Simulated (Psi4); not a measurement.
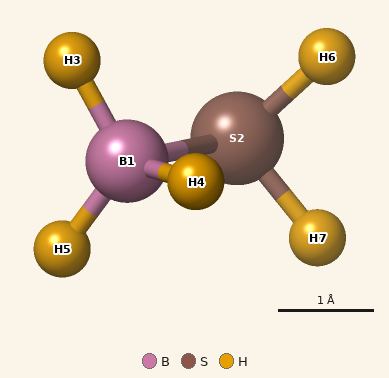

*The input geometry (ball-and-stick view, seen at a tilt; atoms are numbered from 1 in the order of the input).*

Bond lengths as drawn: B–H 1.20 to 1.21 Å, B–S 1.98 Å and H–S 1.35 Å.

# Run report: BH₅S, single-point calculation

System: BH₅S, SMILES [BH3-][SH2+].
Method: MP2/def2-SV(P), RHF, sfX2C, ddPCM solvent tetrahydrofuran (Psi4 1.11).

The geometry comes from this level: PBE0-D4/def2-TZVP.

## Input file (bh5s.in)
```
memory 1600 MB

molecule {
  0 1
  B     -0.525600    -0.461500    -0.504300
  S      0.568600     0.977600     0.290900
  H     -1.623200     0.036400    -0.431500
  H     -0.344400    -1.447600     0.159700
  H     -0.075400    -0.482100    -1.624500
  H      0.286000     0.903800     1.604900
  H      1.775400     0.405500     0.458900
  units angstrom
  symmetry c1
  no_reorient
  no_com
}

set basis def2-SV(P)
set reference rhf
set freeze_core true
set mp2_type df
set df_basis_mp2 def2-tzvp-ri
set print 2
set screening schwarz
set relativistic x2c
set ddx true
set ddx_model pcm
set ddx_solvent tetrahydrofuran
set ddx_radii_set uff

energy('mp2')
```

Machine: 1 thread of Intel Xeon (Granite Rapids), 64 GiB of memory available, shared host.

Launch command:
```bash
psi4 -n 1 bh5s.in bh5s.out
```

## Output
```
Psi4 1.11 release

Relativistic analytic gradients are not implemented yet, re-routing to finite differences.
    SCF Algorithm Type (re)set to DF.
  PCM or DDX continuum solvation does not make use of molecular symmetry: further calculations in C1 point group.

   => Loading Basis Set <=

    Name: DEF2-SV(P)
    Role: ORBITAL
    Keyword: BASIS

         ---------------------------------------------------------
                                   SCF
                              RHF Reference
                        1 Threads,   1525 MiB Core
         ---------------------------------------------------------

  ==> Geometry <==

    Molecular point group: c1
    Full point group: C1

    Geometry (in Angstrom), charge = 0, multiplicity = 1:

       Center              X                  Y                   Z               Mass
    ------------   -----------------  -----------------  -----------------  -----------------
         B           -0.525600000000    -0.461500000000    -0.504300000000    11.009305360000
         S            0.568600000000     0.977600000000     0.290900000000    31.972071174400
         H           -1.623200000000     0.036400000000    -0.431500000000     1.007825032230
         H           -0.344400000000    -1.447600000000     0.159700000000     1.007825032230
         H           -0.075400000000    -0.482100000000    -1.624500000000     1.007825032230
         H            0.286000000000     0.903800000000     1.604900000000     1.007825032230
         H            1.775400000000     0.405500000000     0.458900000000     1.007825032230

  Running in c1 symmetry.

  Rotational constants: A =      1.83925  B =      0.27349  C =      0.26810 [cm^-1]
  Rotational constants: A =  55139.29834  B =   8199.07377  C =   8037.32644 [MHz]
  Nuclear repulsion =   54.745215361580165

  Charge       = 0
  Multiplicity = 1
  Electrons    = 26
  Nalpha       = 13
  Nbeta        = 13

  ==> Algorithm <==

  SCF Algorithm Type is DF.
  DIIS enabled.
  MOM disabled.
  Fractional occupation disabled.
  Guess Type is SAD.
  Energy threshold   = 1.00e-08
  Density threshold  = 1.00e-08
  Integral threshold = 1.00e-12

  ==> Primary Basis <==

  -AO BASIS SET INFORMATION:
    Name                   = DEF2-SV(P)
    Blend                  = DEF2-SV(P)
    Total number of shells = 24
    Number of primitives   = 50
    Number of AO           = 44
    Number of SO           = 42
    Maximum AM             = 2
    Spherical Harmonics    = TRUE

  -Contraction Scheme:
    Atom   Type   All Primitives // Shells:
   ------ ------ --------------------------
       1     B     7s 4p 1d // 3s 2p 1d
       2     S     10s 7p 1d // 4s 3p 1d
       3     H     4s // 2s
       4     H     4s // 2s
       5     H     4s // 2s
       6     H     4s // 2s
       7     H     4s // 2s

   => Loading Basis Set <=

    Name: (DEF2-SV(P) AUX)
    Role: JKFIT
    Keyword: DF_BASIS_SCF

   => Loading Basis Set <=

    Name: (DEF2-SV(P) AUX)
    Role: DECON
    Keyword: BASIS_RELATIVISTIC

  +----------------------------------------------------------------+
  |                                                                |
  |                        888      888 Y8b    d8Y                 |
  |                        888      888  Y8b  d8Y                  |
  |                        888      888   Y8888Y                   |
  |                    .d88888  .d88888    Y88Y                    |
  |                   d88  888 d88  888    d88b                    |
  |                   888  888 888  888   d8888b                   |
  |                   Y88b 888 Y88b 888  d8Y  Y8b                  |
  |                     Y88888   Y88888 d8Y    Y8b                 |
  |                                                                |
  |                              |
  |                         Version: 0.7.0                         |
  |                                                                |
  +----------------------------------------------------------------+
    enable_fmm              = True
    eta                     = 0.1
    fmm_local_lmax          = 6
    fmm_multipole_lmax      = 9
    incore                  = False
    jacobi_n_diis           = 20
    lmax                    = 9
    logfile                 =
    maxiter                 = 100
    n_lebedev               = 302
    n_proc                  = 1
    shift                   = 0.0
    solvent_kappa           = 0.0
    solvent_epsilon         = 7.4257
    solvent_epsilon_optical = 1.971
    tol                     = 1e-08

    DDX numerical integration setup:

    dft_block_scheme     = ATOMIC
    dft_nuclear_scheme   = BECKE
    dft_pruning_scheme   = ROBUST
    dft_radial_points    = 35
    dft_radial_scheme    = BECKE
    dft_spherical_points = 110

    Cavity sphere setup (in Angstrom):

    Charge       X            Y            Z          Radius
    ------   ----------   ----------   ----------   ----------
      5.00    -0.525600    -0.461500    -0.504300     2.245650
     16.00     0.568600     0.977600     0.290900     2.219250
      1.00    -1.623200     0.036400    -0.431500     1.587300
      1.00    -0.344400    -1.447600     0.159700     1.587300
      1.00    -0.075400    -0.482100    -1.624500     1.587300
      1.00     0.286000     0.903800     1.604900     1.587300
      1.00     1.775400     0.405500     0.458900     1.587300

    Cavity sphere setup (in Bohr):

    Charge       X            Y            Z          Radius
    ------   ----------   ----------   ----------   ----------
      5.00    -0.993240    -0.872109    -0.952989     4.243663
     16.00     1.074498     1.847396     0.549721     4.193775
      1.00    -3.067403     0.068786    -0.815417     2.999562
      1.00    -0.650822    -2.735568     0.301789     2.999562
      1.00    -0.142485    -0.911037    -3.069860     2.999562
      1.00     0.540462     1.707934     3.032821     2.999562
      1.00     3.355020     0.766284     0.867195     2.999562

  ==> Integral Setup <==

  DFHelper Memory: AOs need 0.005 GiB; user supplied 1.118 GiB.
  SCF_SUBTYPE=INCORE selected. In-core MEM_DF algorithm will be used.
  Using in-core AOs.

  ==> MemDFJK: Density-Fitted J/K Matrices <==

    J tasked:                   Yes
    K tasked:                   Yes
    wK tasked:                   No
    Memory [MiB]:              1144
    Algorithm:                 Core
    Schwarz Cutoff:           1E-12
    Mask sparsity (%):       0.1134
    Fitting Condition:        1E-10

   => Auxiliary Basis Set <=

  -AO BASIS SET INFORMATION:
    Name                   = (DEF2-SV(P) AUX)
    Blend                  = DEF2-UNIVERSAL-JKFIT
    Total number of shells = 93
    Number of primitives   = 116
    Number of AO           = 344
    Number of SO           = 293
    Maximum AM             = 4
    Spherical Harmonics    = TRUE

  -Contraction Scheme:
    Atom   Type   All Primitives // Shells:
   ------ ------ --------------------------
       1     B     14s 10p 6d 2f 1g // 10s 8p 5d 1f 1g
       2     S     16s 12p 10d 4f 1g // 13s 11p 9d 4f 1g
       3     H     4s 2p 2d // 2s 2p 2d
       4     H     4s 2p 2d // 2s 2p 2d
       5     H     4s 2p 2d // 2s 2p 2d
       6     H     4s 2p 2d // 2s 2p 2d
       7     H     4s 2p 2d // 2s 2p 2d

 OEINTS: Using relativistic (X2C) overlap, kinetic, and potential integrals.
         ------------------------------------------------------------
         Spin-Free X2C Integrals at the One-Electron Level (SFX2C-1e)
         ------------------------------------------------------------

  ==> X2C Options <==

    Computational Basis: DEF2-SV(P)
    X2C Basis: (DEF2-SV(P) AUX)
    The X2C Hamiltonian will be computed in the X2C Basis

    Comparing only 42 out of 80 elements of H_Dirac

    The 1-norm of |H_X2C - H_Dirac| is: 48.647613722675

    WARNING: The X2C and Dirac Hamiltonians have substatially different eigenvalues!
             This is probably caused by the recontraction of the basis set.

  Minimum eigenvalue in the overlap matrix is 4.8534903663E-03.
  Reciprocal condition number of the overlap matrix is 1.0008964371E-03.
    Using symmetric orthogonalization.

  ==> Pre-Iterations <==

  SCF Guess: Superposition of Atomic Densities via on-the-fly atomic UHF (no occupation information).

   -------------------------
    Irrep   Nso     Nmo
   -------------------------
     A         42      42
   -------------------------
    Total      42      42
   -------------------------

  ==> Iterations <==

                           Total Energy        Delta E     RMS |[F,P]|

   @DF-RHF iter SAD:  -425.49762444869259   -4.25498e+02   0.00000e+00
   @DF-RHF iter   1:  -425.83761404785321   -3.39990e-01   6.18535e-03 DIIS/ADIIS
   @DF-RHF iter   2:  -425.89602695309816   -5.84129e-02   1.94178e-03 DIIS/ADIIS
   @DF-RHF iter   3:  -425.90148208745825   -5.45513e-03   5.45838e-04 DIIS/ADIIS
   @DF-RHF iter   4:  -425.90223423713491   -7.52150e-04   1.05852e-04 DIIS/ADIIS
   @DF-RHF iter   5:  -425.90226591577039   -3.16786e-05   2.29627e-05 DIIS
   @DF-RHF iter   6:  -425.90226753063808   -1.61487e-06   5.16990e-06 DIIS
   @DF-RHF iter   7:  -425.90226761866205   -8.80240e-08   1.16894e-06 DIIS
   @DF-RHF iter   8:  -425.90226762275620   -4.09415e-09   2.30550e-07 DIIS
   @DF-RHF iter   9:  -425.90226762289268   -1.36481e-10   5.13471e-08 DIIS
   @DF-RHF iter  10:  -425.90226762289376   -1.08002e-12   1.01244e-08 DIIS
   @DF-RHF iter  11:  -425.90226762291314   -1.93836e-11   2.27517e-09 DIIS
  Energy and wave function converged.

  ==> Post-Iterations <==

    Orbital Energies [Eh]
    ---------------------

    Doubly Occupied:

       1A    -92.300718     2A     -9.082937     3A     -7.563072
       4A     -6.724027     5A     -6.723184     6A     -6.720894
       7A     -1.046420     8A     -0.702862     9A     -0.631641
      10A     -0.550541    11A     -0.459030    12A     -0.450842
      13A     -0.432237

    Virtual:

      14A      0.149825    15A      0.157589    16A      0.222198
      17A      0.264877    18A      0.270236    19A      0.328231
      20A      0.420299    21A      0.424107    22A      0.432493
      23A      0.477254    24A      0.503189    25A      0.624959
      26A      0.695082    27A      0.804645    28A      0.835583
      29A      0.836987    30A      0.942974    31A      0.957016
      32A      0.994418    33A      1.016126    34A      1.055109
      35A      1.135766    36A      1.306353    37A      1.311069
      38A      1.436450    39A      1.439737    40A      1.796833
      41A      1.813507    42A      1.859161

    Final Occupation by Irrep:
              A
    DOCC [    13 ]
    NA   [    13 ]
    NB   [    13 ]

  @DF-RHF Final Energy:  -425.90226762291314

   => Energetics <=

    Nuclear Repulsion Energy =             54.7452153615801649
    One-Electron Energy =                -694.3041846678277125
    Two-Electron Energy =                 213.6674927209219561
    DD Solvation Energy =                 -0.0107910375876346
    Total Energy =                       -425.9022676229132003

Computation Completed

Properties will be evaluated at   0.000000,   0.000000,   0.000000 [a0]

Properties computed using the SCF density matrix

 Multipole Moments:

 ------------------------------------------------------------------------------------
     Multipole            Electronic (a.u.)      Nuclear  (a.u.)        Total (a.u.)
 ------------------------------------------------------------------------------------

 L = 1.  Multiply by 2.5417464519 to convert [e a0] to [Debye]
 Dipole X            :        -10.9880819           12.2605431            1.2724612
 Dipole Y            :        -23.1422881           24.0941971            0.9519090
 Dipole Z            :         -3.1075273            4.3471260            1.2395987
 Magnitude           :                                                    2.0154139

 ------------------------------------------------------------------------------------

	total time  =          2 seconds =       0.03 minutes

  //>>>>>>>>>>>>>>>>>>>>>>>>>>>>>>>>>>>//
  //               DFMP2               //
  //<<<<<<<<<<<<<<<<<<<<<<<<<<<<<<<<<<<//

   => Loading Basis Set <=

    Name: DEF2-TZVP-RI
    Role: RIFIT
    Keyword: DF_BASIS_MP2

	 --------------------------------------------------------
	                          DF-MP2
	      2nd-Order Density-Fitted Moller-Plesset Theory
	              RMP2 Wavefunction,   1 Threads

	 --------------------------------------------------------

   => Auxiliary Basis Set <=

  -AO BASIS SET INFORMATION:
    Name                   = DEF2-TZVP-RI
    Blend                  = DEF2-TZVP-RI
    Total number of shells = 86
    Number of primitives   = 99
    Number of AO           = 321
    Number of SO           = 264
    Maximum AM             = 4
    Spherical Harmonics    = TRUE

  -Contraction Scheme:
    Atom   Type   All Primitives // Shells:
   ------ ------ --------------------------
       1     B     8s 6p 5d 3f 1g // 8s 6p 4d 3f 1g
       2     S     10s 7p 7d 5f 2g // 9s 7p 6d 5f 2g
       3     H     4s 3p 2d // 4s 2p 1d
       4     H     4s 3p 2d // 4s 2p 1d
       5     H     4s 3p 2d // 4s 2p 1d
       6     H     4s 3p 2d // 4s 2p 1d
       7     H     4s 3p 2d // 4s 2p 1d

	 --------------------------------------------------------
	                 NBF =    42, NAUX =   264
	 --------------------------------------------------------
	   CLASS    FOCC     OCC    AOCC    AVIR     VIR    FVIR
	   PAIRS       6      13       7      29      29       0
	 --------------------------------------------------------

	-----------------------------------------------------------
	 ==================> DF-MP2 Energies <====================
	-----------------------------------------------------------
	 Reference Energy          =    -425.9022676229131434 [Eh]
	 Singles Energy            =      -0.0000000000000000 [Eh]
	 Same-Spin Energy          =      -0.0451559102266950 [Eh]
	 Opposite-Spin Energy      =      -0.1731226464745074 [Eh]
	 Correlation Energy        =      -0.2182785567012024 [Eh]
	 Total Energy              =    -426.1205461796143368 [Eh]
	-----------------------------------------------------------
	 ================> DF-SCS-MP2 Energies <==================
	-----------------------------------------------------------
	 SCS Same-Spin Scale       =       0.3333333333333333 [-]
	 SCS Opposite-Spin Scale   =       1.2000000000000000 [-]
	 SCS Same-Spin Energy      =      -0.0150519700755650 [Eh]
	 SCS Opposite-Spin Energy  =      -0.2077471757694088 [Eh]
	 SCS Correlation Energy    =      -0.2227991458449739 [Eh]
	 SCS Total Energy          =    -426.1250667687581313 [Eh]
	-----------------------------------------------------------

	total time  =          0 seconds =       0.00 minutes

    Psi4 run time: 0:00:02.78
```

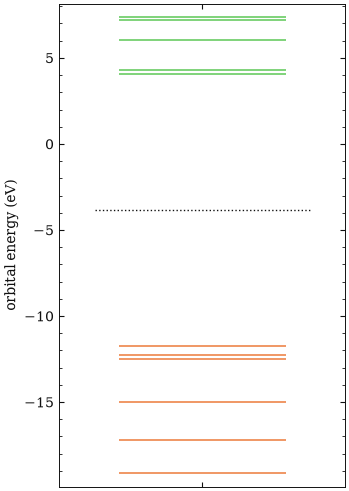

*Orbital energies near the frontier (SCF reference); the dotted line parts filled from empty levels, and levels within 0.02 eV of each other stand side by side.*

Highest filled −11.76 eV, lowest empty 4.08 eV, 15.84 eV apart.

## Summary

| quantity | value |
| --- | --- |
| outcome | converged |
| total energy | −426.120546 hartree |
| SCF energy | −425.902268 hartree |
| MP2 energy | −426.120546 hartree |
| correlation energy | −0.218279 hartree |
| solvation energy | −0.010791 hartree |
| basis functions | 42 |
| HOMO of the SCF reference | −11.76 eV |
| LUMO of the SCF reference | 4.08 eV |
| wall time | 3.6 s |
| peak memory | 0.21 GiB |

## Notes

Settings chosen away from the usual ones: df_basis_mp2 set to def2-tzvp-ri; print set to 2; screening set to schwarz.
